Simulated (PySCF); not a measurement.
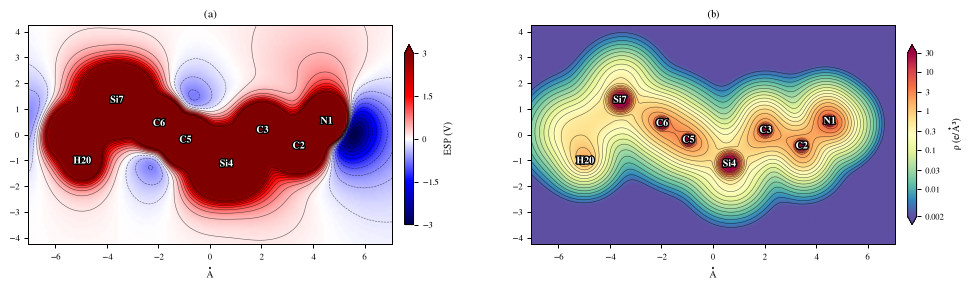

Figure. C4H12NPSi2 (SMILES NCC[SiH2]C#C[SiH2]P). (a) molecular electrostatic potential; (b) electron density on the plane of atoms C3, Si4 and C5.

Geometry: GFN2-xTB.

Computed with PySCF, PBE0/pcSseg-1, SCF density, gas phase, non-relativistic.

The calculation's input:

```
{"job": {"kind": "nmr", "xc": "PBE0", "basis": "pcSseg-1"}, "charge": 0, "multiplicity": 1}
N     -4.374087     0.324597    -0.213788
C     -3.260277    -0.605632    -0.247315
C     -1.878796     0.050657    -0.340597
Si    -0.452545    -1.208822    -0.352062
C      1.123240    -0.233523    -0.409850
C      2.128293     0.443536    -0.444575
Si     3.713939     1.399595    -0.456780
P      5.445506     0.140971     0.224667
H     -4.289082     0.943416     0.586646
H     -4.373920     0.903637    -1.047773
H     -3.320418    -1.215016     0.659070
H     -3.414932    -1.265208    -1.105827
H     -1.839472     0.664093    -1.245359
H     -1.756909     0.736659     0.502578
H     -0.459329    -2.010046     0.878255
H     -0.521462    -2.063096    -1.543470
H      3.996440     1.840231    -1.826917
H      3.594169     2.527577     0.473148
H      4.774715    -0.438004     1.286818
H      5.159777    -0.924946    -0.608993
```

Command:

```sh
OMP_NUM_THREADS=1 python probes_run.py task.json out
```

### Interpret the plot.

- The plane passes through N, C, Si and H nuclei.
- C–C (1.21 Å): ρ is about 2.7 e/Å³ halfway.
- C–N (1.45 Å): the density is about 1.9 e/Å³ at the midpoint.
- C–Si (1.85 Å): ρ is about 0.92 e/Å³ halfway.
- C–Si (1.90 Å): ρ at the midpoint is about 0.92 e/Å³.
- Outside the dense part of the molecule the potential is most negative (−3.0 V) near N1.

Timing: the PBE0/pcSseg-1 NMR shielding run behind this (20 atoms in its input) needed 52 s of wall time on one thread of Arm Neoverse V1, with a peak memory of 0.93 GiB. The host was shared with other jobs.
